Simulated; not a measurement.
# What relaxation does to 64SiO₂–18MgO–9Li₂O–9K₂O (mol %) glass

A 64SiO₂–18MgO–9Li₂O–9K₂O (mol %) glass at 2.56 g/cm³. 155 atoms were melted at 4000 K with the pair potential of Pedone and co-workers (2006) and cooled to 300 K at 50 K/ps. After that the atoms were relaxed with PBE in the fixed cell. At this density PBE finds a pressure of 1.6 GPa: the cell would rather grow. The plots compare the cell that the potential left with the relaxed one, as smoothed shares.

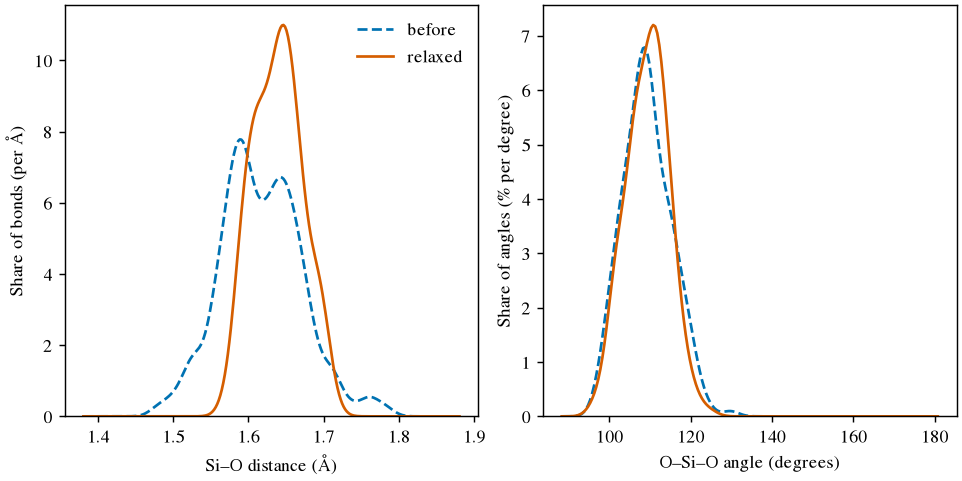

The mean Si–O bond goes from 1.617 to 1.639 Å, and its spread from 0.054 to 0.032 Å. The O–Si–O angles average 109.3° before and 109.4° after, with standard deviations of 5.9° and 5.1°. The relaxation frees 95 meV per atom; the start was a snapshot at 300 K, so about 39 meV of it is heat, and part of the first spread is thermal motion. No Si atom changes its number of O neighbours.

Unless a measurement is named, the values are calculated.

Wall times of the underlying runs (PBE, K2Li2Mg2Si7O18, 155 atoms, k-mesh 1×1×1, cutoff 420 eV), all on 4 threads of Intel Xeon Platinum 8488C (Sapphire Rapids), shared host:

| run | wall time |
| --- | --- |
| SCF and DOS | 35 s |
| relaxation of atoms | 7.3 min |
